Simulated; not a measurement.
# Where Se sits on Zr(0001)

Se atoms on one face of a Zr(0001) slab of four planes, one for every nine atoms of the outermost plane. The atoms were relaxed with PBE. Deeper planes are drawn paler.

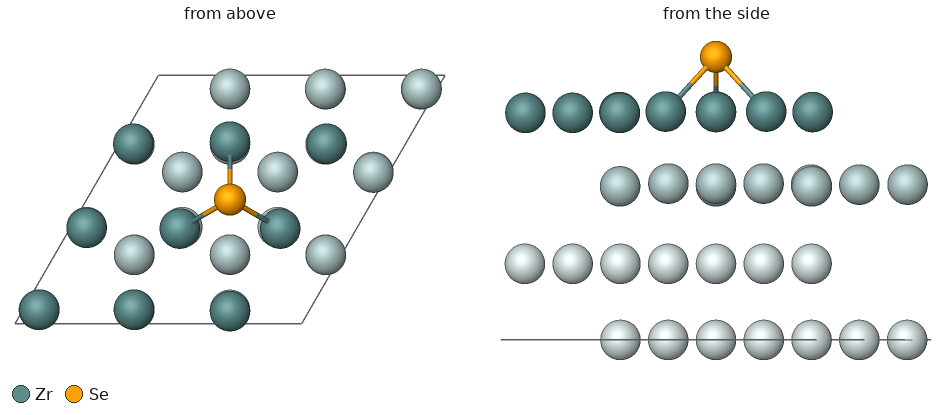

Each Se sits in a hollow between three atoms, 1.87 Å above the outermost plane of Zr, with Se–Zr distances of 2.70 Å. No atom of the second plane lies below it, which makes it the fcc hollow. Whether another site would be lower in energy isn't told by this run.

The run (relaxation of atoms, PBE, Zr36Se, 37 atoms, k-mesh 4×4×1, cutoff 420 eV) took 15 min on 4 threads of Arm Neoverse V2, shared host.
